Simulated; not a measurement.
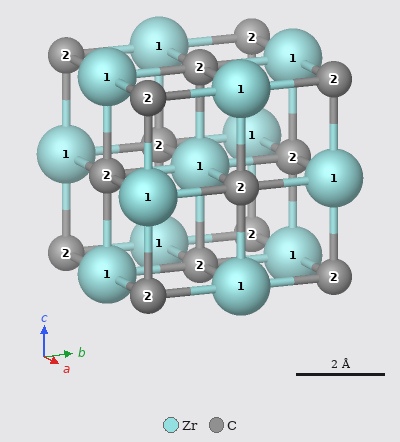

Fig. 1: The input geometry (ball-and-stick view of the cell 4 times as large as that of the calculation, set on its symmetry axes, seen slightly off an axis; atoms are numbered from 1 in the order of the input).

ZrC: single-point calculation

System: ZrC (Fm-3m, 2 atoms in the cell).
Method: DFT PBEsol, scalar-relativistic, plane waves, PAW, no spin polarisation.

It belongs to a series of runs on one base structure; here: volume 12.533 Å³/atom. Figures and captions count atoms from 1; the log counts them from 0 in places.

Input
```yaml
crystal:
  lattice:
    - [0.0, 2.3228065188, 2.3228065188]
    - [2.3228065188, 0.0, 2.3228065188]
    - [2.3228065188, 2.3228065188, 0.0]
  atoms:
    - { symbol: Zr, position: [0.5, 0.5, 0.5] }
    - { symbol: C, position: [0.0, 0.0, 0.0] }
basis:
  ecutwfc: 420
  ecutrho_ratio: 4
kpoints:
  mp_grid: { grid: [12, 12, 12] }
hamiltonian:
  xc: pbesol
scf:
  occupations: { method: gaussian, width: 0.05 }
output:
  forces: true
  stress: true
  eigenvalues: true
```

Command:
```bash
dft run input.yaml --threads 8 --pin off --max-ram 15360MiB --backend cpu --events-out ev --progress --plain --runs-dir out
```

The program's output
```
Engine: dft, x86_64-unknown-linux-gnu
Pseudopotentials: kind: paw
Pseudopotential: Zr, paw, valence charge 12, recommended cutoff 420 eV (normal), Zr.paw
Pseudopotential: C, paw, valence charge 4, recommended cutoff 420 eV (normal), C.paw
Functional definition: PBEsol
  exchange = pbesol_x
  correlation = pbesol_c
Crystal: 2 atoms, lattice volume = 25.065 Å³
Basis set: ecut = 420 eV, 531 PW (Γ), exchange–correlation on 48×48×48 points (8 copies of the dense FFT grid, shifted against one another)
Bands: 12, of which v1, the nominal top of the filled ones, is band 8 counted from 1 (7 counted from 0)
Symmetry: 48 space group operations
Space group: Fm-3m (ITA 225), of the structure as read, at distance tolerance 2.9e-5 Å
k-points: 72 of 1728
Non-local potential: Zr, projectors of the file, l = 0: 3, l = 1: 2, l = 2: 2, l = 3: 2
Non-local potential: C, projectors of the file, l = 0: 2, l = 1: 2, l = 2: 1
PAW form: soft (Blöchl's): semilocal exchange-correlation on the pseudo side does not see the compensation charge
PAW frozen core: Zr, regenerated for the run's functional, and the local potential with it (the file was generated under x = pbe(κ = 0.804, μ = 0.2195149727645171), c = pbe(β = 0.06672455060314922))
PAW frozen core: C, regenerated for the run's functional, and the local potential with it (the file was generated under x = pbe(κ = 0.804, μ = 0.2195149727645171), c = pbe(β = 0.06672455060314922))
PAW one-centre angular grid: Zr, 590 points (default); XC on 64 Gauss nodes
PAW one-centre angular grid: C, 110 points (default); XC on 64 Gauss nodes
Initial density: superposition of atomic densities (neutral atoms: chi_scale 0, normalization atom), corrected by the library's trained network
Initial wavefunctions: pseudopotential atomic-orbital guess
Functional: x = pbesol(κ = 0.804, μ = 0.12345679012345678), c = pbesol(β = 0.046)
SCF iter   1: F=—  HF=-4377.174133 eV  |F-HF|=—  |Δ(HF+E_count)|=         —  Δρ=9.37e-3  dr2=2.82e-2  ethr=1.77e-3  ⟨swp⟩=5.0  Hψ=4360  notcnv=0
preconditioner: auto → none  [insulator: Δε(μ)=0.060 eV  Ē_g=18.106 eV  σ=0.050 eV  W_gap=0.55  n_scr=8 (ndim 8)  ℏωp=27.8 eV  f_vac=0.000  D(μ)=0.53/eV (n_scr^D=0)  ε∞_Penn≈3.3]
SCF iter   2: F=—  HF=-4377.167817 eV  |F-HF|=—  |Δ(HF+E_count)|=   6.32e-3  Δρ=2.78e-3  dr2=2.60e-3  ethr=1.76e-4  ⟨swp⟩=1.7  Hψ=1523  notcnv=0
SCF iter   3: F=—  HF=-4377.167289 eV  |F-HF|=—  |Δ(HF+E_count)|=   5.28e-4  Δρ=4.29e-4  dr2=2.93e-5  ethr=1.62e-5  ⟨swp⟩=2.0  Hψ=1082  notcnv=0
SCF iter   4: F=—  HF=-4377.167289 eV  |F-HF|=—  |Δ(HF+E_count)|=   1.84e-7  Δρ=1.02e-4  dr2=1.57e-6  ethr=1.83e-7  ⟨swp⟩=2.2  Hψ=1124  notcnv=0
iter 5 did not close the SCF: its close was put off for the readings that it lacked (scf_convergence_deferred on its scf_iter line)
SCF iter   5: F=-4377.167289 eV  HF=-4377.167289 eV  |F-HF|=2.04e-9  |Δ(HF+E_count)|=   2.87e-7  Δρ=5.47e-6  dr2=5.23e-9  ethr=9.81e-9  ⟨swp⟩=2.4  Hψ=1184  notcnv=0
SCF iter   6: F=-4377.167289 eV  HF=-4377.167289 eV  |F-HF|=9.73e-11  |Δ(HF+E_count)|=   1.79e-9  Δρ=8.67e-7  dr2=1.40e-10  ethr=3.27e-11  ⟨swp⟩=1.9  Hψ=2746  notcnv=0
SCF 1 converged in 6 iterations: F = -4377.167289 eV  dr2 = 1.40e-10
  greatest PAW one-centre occupation: 0.996 electrons in one spin orbital (limit 2), on the Zr atom at site 0 (counted from 0), in its partial waves of l = 0
SCF converged after 6 iterations
Free energy (F): -4377.167289 eV
Harris-Foulkes:  -4377.167289 eV  (|F-HF|=9.73e-11)
Internal energy: -4377.166495 eV  (E = F + TS)
E sigma→0 (E₀):  -4377.166892 eV
Entropy (-TS):   -0.000794 eV (-0.397 meV/atom)
Fermi energy:    15.414494 eV
--- Per-component energies (eV) ---
  E_band       = -39.794725
  E_kinetic    = 424.312459
  E_local      = -577.417616  (includes V_loc(G=0)·N_el)
  E_nonlocal   = 106.288560
  E_hartree    = 173.345628
  E_xc         = -210.493170
  E_vxc        = -252.748876  (∫ρ·V_xc dr)
  E_paw        = -2994.349481  (= ΣΔE_a)
  E_vpaw       = -86.920470  (= ΣTr[D̂ρ^β])
  E_aug_tail   = 0.000033  (compensation charges beyond the density's cutoff)
  E_ewald      = -1299.039729
  E_core_change = 0.186821  (= ΣΔE_core)
  E_smearing   = -0.000794  (= −TS)
  E_closure    = 0.000000  (closes the sum)
  Σ components = -4377.167289   (vs F -4377.167289, Δ=0.00e0)
--- Forces (eV/Å), atoms counted from 1 ---
  atom   1  Zr     0.00000000    -0.00000000     0.00000000
  atom   2  C     -0.00000000    -0.00000000    -0.00000000
  max |Σ_I F_I| component: 2.33e-29 eV/Å
--- Stress (GPa, compression-positive) ---
        3.708392      -0.000000      -0.000000
        0.000000       3.708392       0.000000
       -0.000000      -0.000000       3.708392
  P = ⅓ Tr σ = 3.7084 GPa (37.084 kbar)
--- Band table (eV; the first three rows and the last of 72) ---
  k-point 0: bands = ["-32.4976", "-10.2136", "-10.2136", "-10.2136", "3.9335", "16.3003", "16.3003", "16.3003", "16.4094", "16.4094", "16.4094", "18.2478"]
  k-point 1: bands = ["-32.4896", "-10.2855", "-10.2196", "-10.2196", "4.1030", "15.2012", "15.4624", "15.4624", "16.7262", "16.7262", "17.1544", "19.1125"]
  k-point 2: bands = ["-32.4675", "-10.4771", "-10.2361", "-10.2361", "4.5796", "13.8633", "14.3987", "14.3987", "17.2195", "17.2195", "17.6731", "20.6815"]
  k-point 71: bands = ["-32.3359", "-10.8042", "-10.8042", "-10.5680", "5.8530", "12.6089", "12.9699", "12.9699", "18.7187", "18.7187", "21.2841", "22.7052"]
```

Results in brief

```csv
quantity,value
outcome,converged
space group (tolerance 0.01 Å),Fm-3m (225)
electrons treated,16
free energy,−4377.1673 eV
Fermi energy,15.414 eV
gap on the k-point mesh,none (metallic)
pressure,3.71 GPa
largest force (length of the vector),under 0.001 eV/Å
hardware,"8 threads of Intel Xeon @ 2.50GHz (Skylake/Cascade Lake), 64 GiB of memory available, shared host"
wall time,0.95 s (CPU time 3.2 s)
peak memory,0.39 GiB
```
